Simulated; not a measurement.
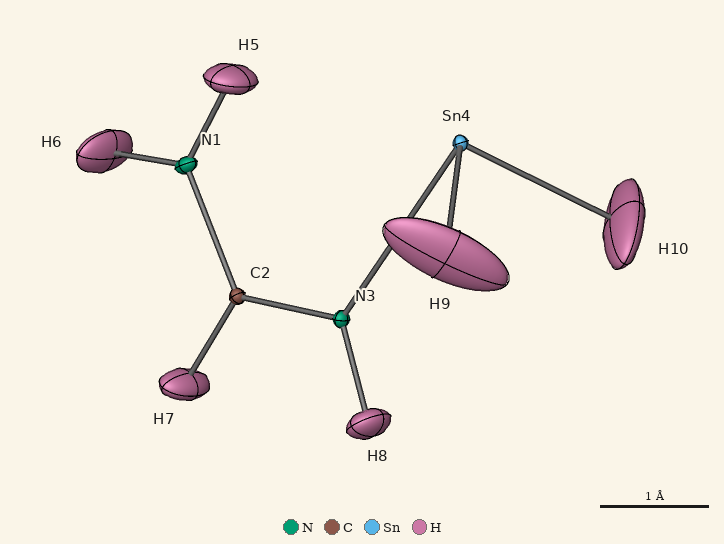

Displacement ellipsoids at the 50 % level, from the internal vibrations of the free molecule (harmonic, no overall translation or rotation; no half-axis is drawn under 0.075 Å). Vibrations computed with RKS PBE0-D4/def2-TZVP, core potentials on Sn. Temperature: 100 K.

Give the displacement parameters, one line for each set of equivalent atoms. Atoms whose distances differ by more than 0.02 Å in this geometry are listed apart.

```
atom  U_eq (Å²)   rms amplitudes (Å)
  N1     0.0035  0.025, 0.061, 0.079
  C2     0.0020  0.026, 0.051, 0.052
  N3     0.0026  0.044, 0.052, 0.057
 Sn4    0.00012  0.005, 0.006, 0.018
  H5     0.0212  0.085, 0.152, 0.182
  H6     0.0283  0.086, 0.142, 0.239
  H7     0.0201  0.086, 0.115, 0.199
  H8     0.0159  0.081, 0.130, 0.156
  H9     0.0719  0.099, 0.183, 0.416
 H10     0.0720  0.099, 0.183, 0.416
```

Run time: the PBE0-D4/def2-TZVP vibrational analysis behind this (10 atoms in its input) took 2 min on 4 threads (processor not recorded). The program was a development build.
